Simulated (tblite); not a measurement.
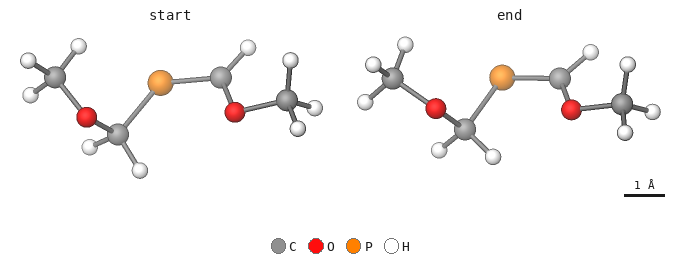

The structure of C₄H₉O₂P before (left) and after (right) a relaxation, at one scale.

A ball-and-stick model, seen face on.

Method: tblite 0.8.0, GFN2-xTB geometry optimisation, gas phase. 

**What changed between the two?**

An H atom moves most after the best rigid fit: 0.49 Å. Largest moves by element: H 0.49 Å, P 0.36 Å, O 0.33 Å, C 0.23 Å. Some distances before and after: C–H 1.132 → 1.089 Å, C–P 1.851 → 1.894 Å, C–O 1.372 → 1.347 Å, C–H 1.113 → 1.091 Å. Among the angles between lasting bonds that change: C–P–C 116.0° → 100.1°, C–O–C 106.6° → 116.3°, C–O–C 106.0° → 113.3°. The energy falls by 64.7 kJ/mol in 73 geometry steps. The run took 0.32 s on 1 thread of Arm Neoverse V2 (shared host).
